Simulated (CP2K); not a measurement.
# Trifluoroacetic acid: bond lengths and angles

Trifluoroacetic acid (C₂HF₃O₂), its geometry optimised with PBE in CP2K. Hydrogen atoms carry no label.

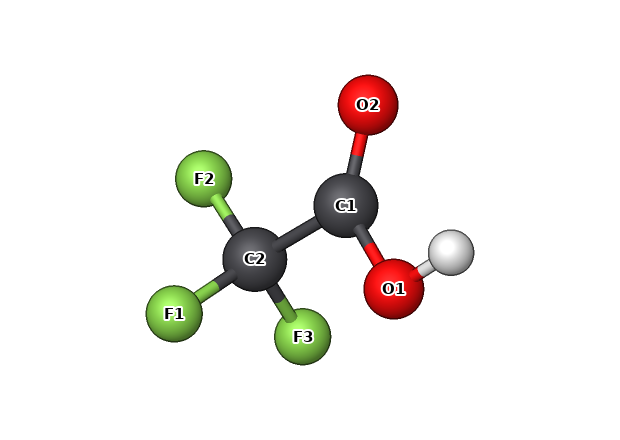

The atoms other than hydrogen don't lie in one plane. Among the bonds without hydrogen the shortest is a C–O bond with 1.211 Å, the longest a C–C bond with 1.555 Å. The four neighbours of C2 form a tetrahedron.

| bond | length (Å) |
| --- | --- |
| O1–C1 | 1.355 |
| C1–O2 | 1.211 |
| C1–C2 | 1.555 |
| C2–F1 | 1.364 |
| C2–F2 | 1.347 |
| C2–F3 | 1.362 |

```
   angle  degrees
O1–C1–O2    127.0
O1–C1–C2    108.7
O2–C1–C2    124.3
C1–C2–F1    110.2
C1–C2–F2    110.6
C1–C2–F3    110.9
F1–C2–F2    108.7
F1–C2–F3    108.1
F2–C2–F3    108.3
```

Cost of the run (CP2K, relaxation, PBE, C2HF3O2, 8 atoms, basis TZV2P-MOLOPT): 3.3 min of wall time on 4 threads of Arm Neoverse V1, shared host.
